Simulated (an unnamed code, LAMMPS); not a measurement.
# Relaxing amorphous Al2O3 at 3.05 g/cm^3 (90 atoms), part 4 of 4

How does amorphous Al2O3 at 3.05 g/cm^3 (90 atoms) relax, and what do bonds, charges and levels look like afterwards?

unnamed code; Kohn-Sham DFT, PBE, PAW (set soft_2), plane waves.

The cell: 36 Al and 54 O. The quench rate of 50 K/ps is many orders above laboratory rates. The starting topology of bonds comes from the classical model. Only the Γ point is sampled in the main run, in a cell whose shortest periodic width is 10 Å.

So far. Step 4 (Relaxation): The relaxation changed the energy by -18.5 meV/atom, and atoms moved by 0.10 Å r.m.s., 0.33 Å at most. Step 7 (K-mesh 2×2×2): Forces differ from those of the single point at the relaxed geometry by 6.7 meV/Å r.m.s.; the energy by -2.3 meV/atom and the pressure by +0.035 GPa. It took 2.1 min and 9 cycles; the reference's time can't be set against it, since the two runs asked for unlike analyses.

**8. Functional HSE06**

HSE06 mixes in a quarter of exact exchange at short range, which counters self-interaction, at a higher cost.

This step: Kohn-Sham DFT, HSE06, PAW (set soft_2), plane waves (unnamed code).

input.yaml reads:

```yaml
crystal:
  lattice:
    - [9.9973, 0.0, 0.0]
    - [0.0, 9.9973, 0.0]
    - [0.0, 0.0, 9.9973]
  atoms:
    [... the 90 atom lines of step 6 ...]
kpoints:
  mp_grid: { grid: [1, 1, 1] }
hamiltonian:
  xc: hse06
scf:
  occupations: { method: fermi_dirac, width: 0.025 }
output:
  forces: true
  stress: true
  populations: true
  dos:
    method: { smearing: { sigma: 0.08 } }
    de: 0.05
    projected: { site_lists: { Al: [Al], O: [O] } }
  eigenvalues: true
```

Run with:

```sh
$ dft run input.yaml --threads 4 --pin off --max-ram 8192MiB --backend cpu --events-out ev --progress --plain --runs-dir out
```

Numbers of over 12 decimals in the logs are rounded to 6 here.

The log of the run:

```text
Warning: output.stress: scf.convergence.dr2_threshold = 1e-7 eV (the SCF's general default) is looser than the 1.6e-9 eV advised for a printed stress (1e-10 eV for each atom of the cell: 90, of which 16 are counted). What an SCF threshold leaves in a stress goes as its square root, and in the free energy as the threshold itself, and one threshold admits the most on a small cell: [...]
Warning: output.stress: scf.exx.energy_threshold = 1e-6 eV is looser than the 1.6e-7 eV advised for a stress under a hybrid functional (1e-8 eV for each atom of the cell: 90, of which 16 are counted). Every SCF of the exchange loop can meet its threshold on dr2 while the loop round them stops early: [...]
exact exchange: scf.exx.singularity resolves to wigner_seitz, which cuts the screened interaction at the faces of the exchange supercell's Wigner-Seitz cell, so that each pair interacts once, at the shortest of its separations (the periodic images that this leaves out come, [...]
[...]
Crystal: 90 atoms, lattice volume = 999.190 Å³
Basis set: ecut = 420 eV, 19549 PW (Γ), exchange–correlation on 144×144×144 points (8 copies of the dense FFT grid, shifted against one another)
Bands: 306, of which v1, the nominal top of the filled ones, is band 216 counted from 1 (215 counted from 0)
Symmetry: 1 space group operations
[...]
k-points: 1
[...]
SCF iter   1: F=—  HF=-50116.476862 eV  |F-HF|=—  |Δ(HF+E_count)|=         —  Δρ=2.48e-3  dr2=7.81e-2  ethr=1.77e-3  ⟨swp⟩=13.0  Hψ=1786  notcnv=0
[...]
SCF iter   4: F=-50116.499694 eV  HF=-50116.499765 eV  |F-HF|=7.08e-5  |Δ(HF+E_count)|=   3.22e-3  Δρ=3.06e-4  dr2=6.30e-4  ethr=6.08e-7  ⟨swp⟩=6.0  Hψ=702  notcnv=0  defer=3
SCF 1 stopped early in 4 iterations: F = -50116.499694 eV  dr2 = 6.30e-4
[...]
Exchange kernel: α = 0.2500, screened, ω = 0.2079 Å⁻¹, Wigner–Seitz truncation, v(0) = 905.6675 eV·Å³, q-mesh 1×1×1, nearest image of the exchange supercell L = 10.00 Å, pair-density grid 50×50×50, without the augmentation charges, whose exchange is taken in its separable form (sized by the pseudopotential files, [...]
Frozen-core exchange: fock
SCF iter   1: F=—  HF=-50126.226537 eV  |F-HF|=—  |Δ(HF+E_count)|=         —  Δρ=6.82e-3  dr2=3.57e-1  ethr=1.46e-6  ⟨swp⟩=14.0  Hψ=1761  notcnv=0
[...]
SCF iter   5: F=—  HF=-50126.236661 eV  |F-HF|=—  |Δ(HF+E_count)|=   1.71e-3  Δρ=2.21e-4  dr2=4.73e-4  ethr=9.99e-8  ⟨swp⟩=6.0  Hψ=819  notcnv=0
SCF iter   6: F=-50126.236551 eV  HF=-50126.236559 eV  |F-HF|=7.79e-6  |Δ(HF+E_count)|=   1.01e-4  Δρ=4.66e-5  dr2=3.43e-5  ethr=9.99e-8  ⟨swp⟩=3.0  Hψ=656  notcnv=0
SCF 2 stopped early in 6 iterations: F = -50126.236551 eV  dr2 = 3.43e-5
  Residual-converged pass: ⟨swp⟩=4.0  Hψ=909  notcnv=0  max |occ|·‖R‖ = 4.8e-6 eV (tolerance 6.7e-6 eV)  dr2=3.68e-5  dr2_onsite=3.21e-6  max |Δocc| = 0.0e0
[...]
hybrid outer 1: dexx = +1.577e-1 eV, tail = 1.79e-4 eV
[...]
Frozen-core exchange: fock
SCF iter   1: F=—  HF=-50126.235486 eV  |F-HF|=—  |Δ(HF+E_count)|=         —  Δρ=4.84e-5  dr2=1.90e-5  ethr=2.07e-7  ⟨swp⟩=19.0  Hψ=1025  notcnv=0
[...]
SCF iter   4: F=-50126.235484 eV  HF=-50126.235484 eV  |F-HF|=1.53e-10  |Δ(HF+E_count)|=   4.36e-8  Δρ=1.56e-6  dr2=9.80e-9  ethr=6.94e-11  ⟨swp⟩=6.0  Hψ=700  notcnv=0  defer=3
SCF 3 converged in 4 iterations: F = -50126.235484 eV  dr2 = 9.80e-9
[...]
hybrid outer 2: dexx = +1.764e-6 eV, tail = 4.13e-8 eV, Δε = 1.25e-3 eV (about 2.11e-5 eV left of the loop's levels), ΔF = 3.03e-3 eV/Å (tail 2.43e-4)
hybrid SCF converged: 2 outer / 10 inner (+4 warm-up), last move |dexx| = 1.76e-6 eV, tail = 4.13e-8 eV
Stability not checked: this state was not tested for a lower state beside it, because the functional holds exact exchange (a hybrid, or Hartree-Fock), whose exchange loop this test does not read (fock_operator; see scf.lower_state_search)
Free energy (F): -50126.235485 eV
Frozen-core exchange: fock
[...]
Internal energy: -50126.235485 eV  (E = F + TS)
E sigma→0 (E₀):  -50126.235485 eV
Fermi energy:    6.534770 eV
[...]
Σ components = -50126.235485   (vs F -50126.235485, Δ=0.00e0)
--- Forces (eV/Å), atoms counted from 1 ---
  atom   1  Al     0.04127546    -0.08632091    -0.15735586
  atom   2  Al     0.04738193    -0.05461011    -0.00711059
  atom   3  Al    -0.00587564    -0.06119708    -0.09116676
  atom   4  Al     0.03679646    -0.05161882     0.07839610
[...]
atom  90  O     -0.03335419     0.10789413    -0.06418532
  max |Σ_I F_I| component: 1.22e-4 eV/Å
--- Stress (GPa, compression-positive) ---
       -2.402547       0.193245       0.831766
        0.193248      -6.438851      -0.488635
        0.831756      -0.488621      -8.738958
  P = ⅓ Tr σ = -5.8601 GPa (-58.601 kbar)
--- Band table (eV) ---
[...]
--- Löwdin populations: 90 sites ---
  site symbol       q [e]
     0     Al      1.5962
     1     Al      1.5627
     2     Al      1.5990
[...]
89      O      6.8818
  spilling = 0.008726 (of n_electrons = 432.000000)
```

Elapsed: 2.8 min, on 4 threads of Arm Neoverse V1, shared host; peak memory 2.7 GiB; 11 min of CPU time.

The program notes that the exchange threshold is loose for the stress and the SCF threshold is loose for the stress.

Geometry and reference: those of the single point at the relaxed geometry.

Forces differ from those of the single point at the relaxed geometry by 90 meV/Å r.m.s.; the pressure by -5.7 GPa and the gap by +1.7 eV. It took 2.8 min and 14 cycles; the reference's time can't be set against it, since the two runs asked for unlike analyses.

Read from the output:

| Item | Value |
| --- | --- |
| free energy | -50126.2355 eV |
| free energy per atom | -556.9582 eV/atom |
| SCF cycles | 14 |
| pressure | -5.86 GPa |
| r.m.s. force component | 0.09063 eV/Å |
| longest force | 0.39 eV/Å |
| Fermi energy | 6.535 eV |
| gap (highest filled to lowest empty level) | 5.209 eV |
| spilling of the projection | 0.008726 |

Length of the force by element and coordination:

| element | coordination | atoms | mean length of the force (eV/Å) | spread | least | most |
| --- | --- | --- | --- | --- | --- | --- |
| Al | all | 36 | 0.098 | 0.0474 | 0.0308 | 0.208 |
| Al | 4 | 21 | 0.109 | 0.0515 | 0.0308 | 0.208 |
| Al | 5 | 12 | 0.0834 | 0.0358 | 0.039 | 0.152 |
| Al | 6 | 3 | 0.0788 | 0.0345 | 0.0378 | 0.122 |
| O | all | 54 | 0.161 | 0.0858 | 0.0232 | 0.39 |
| O | 2 | 6 | 0.302 | 0.0464 | 0.233 | 0.371 |
| O | 3 | 42 | 0.153 | 0.0699 | 0.0272 | 0.39 |
| O | 4 | 6 | 0.0717 | 0.0401 | 0.0232 | 0.138 |

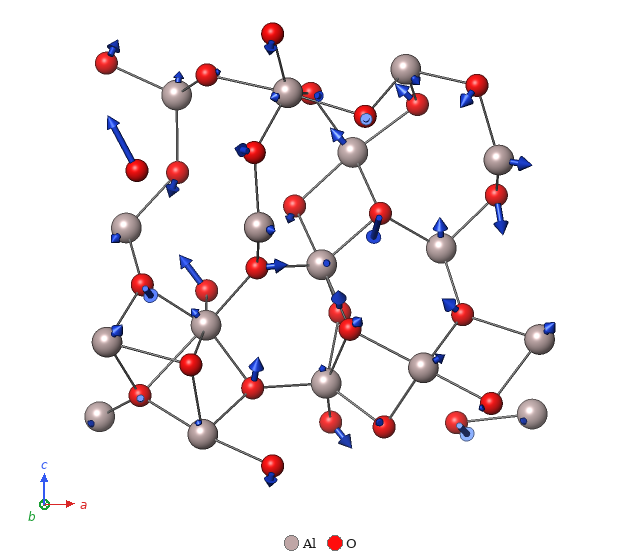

Forces as arrows; the longest in the cell is 0.390 eV/Å. Drawn is a slice 4 Å thick, seen along the normal of the ac plane. Bonds to atoms that aren't drawn are left out.

Löwdin charges by element and coordination (they lack the spilled electrons, 0.042 e an atom on average):

| element | coordination | atoms | mean charge (e) | spread | least | most |
| --- | --- | --- | --- | --- | --- | --- |
| Al | all | 36 | 1.40 | 0.0287 | 1.33 | 1.45 |
| Al | 4 | 21 | 1.42 | 0.0146 | 1.40 | 1.45 |
| Al | 5 | 12 | 1.38 | 0.0174 | 1.35 | 1.42 |
| Al | 6 | 3 | 1.35 | 0.0149 | 1.33 | 1.36 |
| O | all | 54 | -0.866 | 0.0163 | -0.913 | -0.831 |
| O | 2 | 6 | -0.902 | 0.0074 | -0.913 | -0.891 |
| O | 3 | 42 | -0.864 | 0.0069 | -0.882 | -0.85 |
| O | 4 | 6 | -0.840 | 0.0043 | -0.845 | -0.831 |

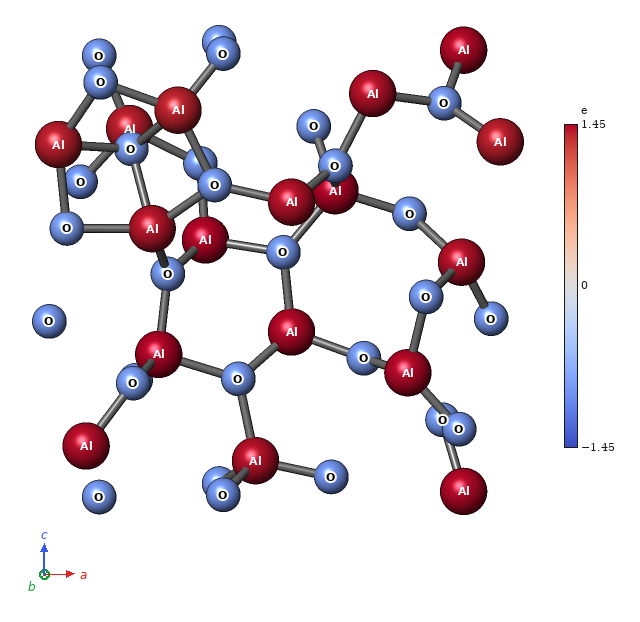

Atoms coloured by Löwdin charge. Drawn is a slice 4 Å thick, seen along the normal of the ac plane. Bonds to atoms that aren't drawn are left out.

Density of states as counts of states in windows of 1 eV (from the Fermi level), total and the larger projections:

| from (eV) | to (eV) | total | O p | Al p |
| --- | --- | --- | --- | --- |
| -14 | -10 | 0.0 | 0.0 | 0.0 |
| -10 | -9 | 24.9 | 18.8 | 1.7 |
| -9 | -8 | 32.0 | 24.7 | 3.0 |
| -8 | -7 | 46.1 | 37.0 | 5.8 |
| -7 | -6 | 50.4 | 42.7 | 5.4 |
| -6 | -5 | 57.4 | 51.6 | 4.0 |
| -5 | -4 | 60.8 | 57.4 | 1.9 |
| -4 | -3 | 45.0 | 43.1 | 1.0 |
| -3 | -2 | 7.5 | 7.2 | 0.2 |
| -2 | 2 | 0.0 | 0.0 | 0.0 |
| 2 | 3 | 2.0 | 0.0 | 0.1 |
| 3 | 4 | 0.0 | 0.0 | 0.0 |
| 4 | 5 | 5.5 | 0.8 | 2.3 |

Between -24 and -14 eV lie 108 more states.

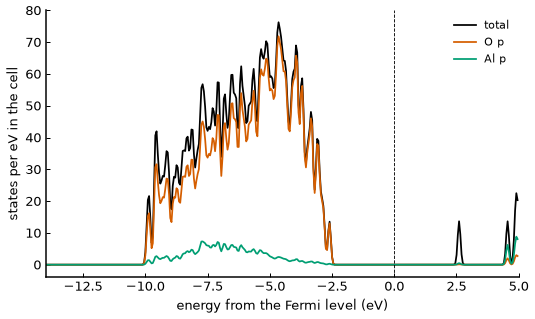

Total and projected density of states, with the broadening of the input.

The levels nearest the highest filled one (over half full), pooled over k-points and spins:

| level less the highest filled one (eV) | occupation |
| --- | --- |
| -0.485 | 2 |
| -0.469 | 2 |
| -0.419 | 2 |
| -0.325 | 2 |
| -0.230 | 2 |
| 0 | 2 |
| 5.21 | 0 |
| 7.16 | 0 |
| 7.48 | 0 |
| 7.55 | 0 |
| 7.68 | 0 |
| 7.71 | 0 |

**9. Functional r2SCAN (500 eV)**

The meta-GGA r2SCAN uses the kinetic energy density as well as the density and its gradient. Besides, the cutoff goes from 420 to 500 eV.

This step: Kohn-Sham DFT, r2SCAN, PAW (set soft_2), plane waves (unnamed code).

Edit input.yaml of step 8 so:

```diff
@@ -10,3 +10,3 @@
 hamiltonian:
-  xc: hse06
+  xc: r2scan
 scf:
```

The log of the run:

```text
[...]
Crystal: 90 atoms, lattice volume = 999.190 Å³
Basis set: ecut = 500 eV, 25413 PW (Γ), exchange–correlation on 300×300×300 points (64 copies of the dense FFT grid, shifted against one another)
Bands: 306, of which v1, the nominal top of the filled ones, is band 216 counted from 1 (215 counted from 0)
Symmetry: 1 space group operations
[...]
k-points: 1
[...]
SCF iter   1: F=—  HF=-50298.719479 eV  |F-HF|=—  |Δ(HF+E_count)|=         —  Δρ=7.95e-3  dr2=7.09e-1  dr2_τ=5.30e0  ethr=1.77e-3  ⟨swp⟩=6.0  Hψ=1348  notcnv=0  defer=39
[...]
SCF iter   8: F=—  HF=-50301.855772 eV  |F-HF|=—  |Δ(HF+E_count)|=   2.90e-7  Δρ=3.99e-6  dr2=1.87e-7  dr2_τ=1.16e-8  ethr=3.44e-10  ⟨swp⟩=2.0  Hψ=438  notcnv=0  defer=83
SCF iter   9: F=-50301.855772 eV  HF=-50301.855772 eV  |F-HF|=1.27e-8  |Δ(HF+E_count)|=   3.46e-8  Δρ=1.91e-6  dr2=2.95e-8  dr2_τ=3.55e-9  ethr=2.31e-11  ⟨swp⟩=17.0  Hψ=1890  notcnv=0
SCF 1 converged in 9 iterations: F = -50301.855772 eV  dr2 = 2.95e-8
[...]
SCF converged after 9 iterations
Free energy (F): -50301.855772 eV
[...]
Internal energy: -50301.855772 eV  (E = F + TS)
E sigma→0 (E₀):  -50301.855772 eV
Fermi energy:    6.868955 eV
[...]
Σ components = -50301.855772   (vs F -50301.855772, Δ=0.00e0)
--- Forces (eV/Å), atoms counted from 1 ---
  atom   1  Al     0.01823836    -0.09251704    -0.10552424
  atom   2  Al     0.04547320    -0.04904990     0.00689199
  atom   3  Al    -0.01040247    -0.01368787    -0.04214966
  atom   4  Al     0.02936592    -0.02639928     0.05281453
[...]
atom  90  O     -0.03517024     0.05335174    -0.06544753
  max |Σ_I F_I| component: 1.01e-4 eV/Å
--- Stress (GPa, compression-positive) ---
       -2.072411       0.176513       0.816008
        0.176582      -6.233813      -0.451205
        0.815993      -0.451210      -8.395853
  P = ⅓ Tr σ = -5.5674 GPa (-55.674 kbar)
--- Band table (eV) ---
[...]
--- Löwdin populations: 90 sites ---
  site symbol       q [e]
     0     Al      1.5967
     1     Al      1.5641
     2     Al      1.6014
[...]
89      O      6.8833
  spilling = 0.008629 (of n_electrons = 432.000000)
```

Run time: 37 s. Hardware: 4 threads; peak memory 2.5 GiB.

Geometry and reference: those of the single point at the relaxed geometry.

Forces differ from those of the single point at the relaxed geometry by 70 meV/Å r.m.s.; the pressure by -5.4 GPa and the gap by +0.63 eV. It took 37 s and 9 cycles; the reference's time can't be set against it, since the two runs asked for unlike analyses.

**10. Functional PBEsol**

PBEsol restores the gradient expansion of exchange for slowly varying densities and usually gives shorter bonds in solids than PBE.

This step: Kohn-Sham DFT, PBEsol, PAW (set soft_2), plane waves (unnamed code).

Edit input.yaml of step 9 so:

```diff
@@ -10,3 +10,3 @@
 hamiltonian:
-  xc: r2scan
+  xc: pbesol
 scf:
```

The log of the run:

```text
[...]
Crystal: 90 atoms, lattice volume = 999.190 Å³
Basis set: ecut = 420 eV, 19549 PW (Γ), exchange–correlation on 144×144×144 points (8 copies of the dense FFT grid, shifted against one another)
Bands: 306, of which v1, the nominal top of the filled ones, is band 216 counted from 1 (215 counted from 0)
Symmetry: 1 space group operations
[...]
k-points: 1
[...]
SCF iter   1: F=—  HF=-49294.910641 eV  |F-HF|=—  |Δ(HF+E_count)|=         —  Δρ=1.30e-2  dr2=1.37e0  ethr=1.77e-3  ⟨swp⟩=6.0  Hψ=1362  notcnv=0  defer=43
[...]
SCF iter   8: F=—  HF=-49294.513409 eV  |F-HF|=—  |Δ(HF+E_count)|=   2.89e-7  Δρ=4.15e-6  dr2=1.96e-7  ethr=5.95e-10  ⟨swp⟩=2.0  Hψ=397  notcnv=0  defer=83
SCF iter   9: F=-49294.513409 eV  HF=-49294.513409 eV  |F-HF|=2.70e-8  |Δ(HF+E_count)|=   2.25e-7  Δρ=2.72e-6  dr2=6.06e-8  ethr=2.31e-11  ⟨swp⟩=16.0  Hψ=1759  notcnv=0
SCF 1 converged in 9 iterations: F = -49294.513409 eV  dr2 = 6.06e-8
[...]
SCF converged after 9 iterations
Free energy (F): -49294.513409 eV
[...]
Internal energy: -49294.513409 eV  (E = F + TS)
E sigma→0 (E₀):  -49294.513409 eV
Fermi energy:    6.746470 eV
[...]
Σ components = -49294.513409   (vs F -49294.513409, Δ=0.00e0)
--- Forces (eV/Å), atoms counted from 1 ---
  atom   1  Al    -0.00314662    -0.01660715     0.00181606
  atom   2  Al     0.02749816    -0.00331984    -0.00913033
  atom   3  Al    -0.00396658     0.02137654    -0.02007823
  atom   4  Al    -0.02372674    -0.00207293     0.03963545
[...]
atom  90  O      0.00956735     0.03571832     0.00312080
  max |Σ_I F_I| component: 4.81e-5 eV/Å
--- Stress (GPa, compression-positive) ---
       -0.627048       0.066025       0.699432
        0.066028      -4.537879      -0.407719
        0.699424      -0.407706      -6.259641
  P = ⅓ Tr σ = -3.8082 GPa (-38.082 kbar)
--- Band table (eV) ---
[...]
--- Löwdin populations: 90 sites ---
  site symbol       q [e]
     0     Al      1.6765
     1     Al      1.6400
     2     Al      1.6786
[...]
89      O      6.8328
  spilling = 0.008521 (of n_electrons = 432.000000)
```

It took 13 s on 4 threads; peak memory 1.2 GiB; 49 s of CPU time.

Geometry and reference: those of the single point at the relaxed geometry.

Forces differ from those of the single point at the relaxed geometry by 29 meV/Å r.m.s.; the pressure by -3.7 GPa and the gap by -0.11 eV.

**11. The ladder side by side**

Differences are against the single point at the relaxed geometry (Kohn-Sham DFT, PBE, PAW (set soft_2), plane waves), whose r.m.s. force component is 0.00709 eV/Å. Energies are set beside the reference only for runs with its functional, potentials and electron count. Times are for 4 threads of Arm Neoverse V1, shared host. The reference's time includes grids, which some other runs skip.

| run | Δ force, r.m.s. (meV/Å) | Δ energy (meV/atom) | Δ pressure (GPa) | Δ gap (eV) | cycles | time | host memory (GiB) |
| --- | --- | --- | --- | --- | --- | --- | --- |
| reference | - | - | - | - | 9 | 15 s | 1.2 |
| k-mesh 2×2×2 | 6.65 | -2.27 | 0.0346 | 0.002 | 9 | 2.1 min | 6.0 |
| functional HSE06 | 90.4 | - | -5.72 | 1.69 | 14 | 2.8 min | 2.7 |
| functional r2SCAN (500 eV) | 70.2 | - | -5.43 | 0.633 | 9 | 37 s | 2.5 |
| functional PBEsol | 29.1 | - | -3.67 | -0.109 | 9 | 13 s | 1.2 |

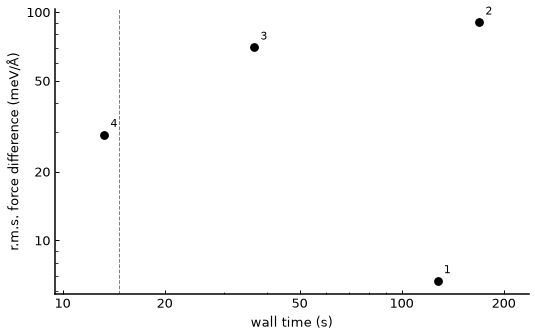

Force difference from the reference against wall time; the dashed line marks the reference's time. Points: 1 k-mesh 2×2×2; 2 functional HSE06; 3 functional r2SCAN (500 eV); 4 functional PBEsol.

**12. Outcome**

* energy change in the relaxation: -18.51 meV/atom
* r.m.s. displacement: 0.101 Å
* largest displacement: 0.33 Å
* free energy per atom: -556.8500 eV/atom
* pressure: -0.1395 GPa
* r.m.s. force component: 0.00709 eV/Å
* gap (highest filled to lowest empty level): 3.518 eV
* wall time of the 7 DFT runs: 6.8 min

Relaxation lowers the energy by 18.5 meV/atom and moves atoms by 0.10 Å r.m.s.; the r.m.s. force component goes from 0.43 to 0.0071 eV/Å. By the final cutoffs 0 of 160 bonded pairs parted and 2 joined. First to last step the energy falls by 1.666 eV; the largest move, 0.33 Å, is that of O41. The O-Al bonds go from 1.834 Å (spread 0.117) to 1.842 Å (spread 0.090), and their number from 160 to 162. Counting bonds as in the table, 58 % of Al atoms have 4 and 78 % of O atoms have 3 bonded neighbours. 11 % of the oxygens bridge two formers (Al) and 0 % are non-bridging; 78 % join three; 11 % join four. Between filled and empty levels lie 3.52 eV (at Γ alone); a semilocal functional tends to put such gaps too low. In a disordered cell it changes from sample to sample, and tail or defect levels can set it.

Among the changes of functional, dispersion, potentials or spin set against this reference, functional HSE06 moves the forces most, by 90 meV/Å r.m.s. The gap changes by +1.69 eV with HSE06.

Caveats: The starting topology of bonds comes from the classical model; in DFT 0 of its 160 bonded pairs passed out of the cutoffs and 2 came within them. The stress is far from hydrostatic: its diagonal is 3.1, -0.9, -2.6 GPa, compression counted positive.

Against the measurements quoted at the start:

| quantity | measured | this cell | difference | method of the measurement |
| --- | --- | --- | --- | --- |
| number of O about Al | 4.73 | 4.5 | -4.9 % | 27Al MAS NMR |

The cell differs from the measured neighbour counts by up to 4.9 %. The network comes from the model that made the cell; in DFT 0 of its 160 bonded pairs passed out of the cutoffs and 2 came within them. Our coordination numbers hang on a cutoff, and experiments count neighbours in their own ways.

[Logs are printed without paths, hosts, clocks, repeated set-up lines and the standing remarks that a program may print on its own settings, such as how far it seeks lower states.]

[Hosts, paths, dates, database ids (printed as entryN), source tags and the programs' standing remarks are cut or masked in the printed files.]
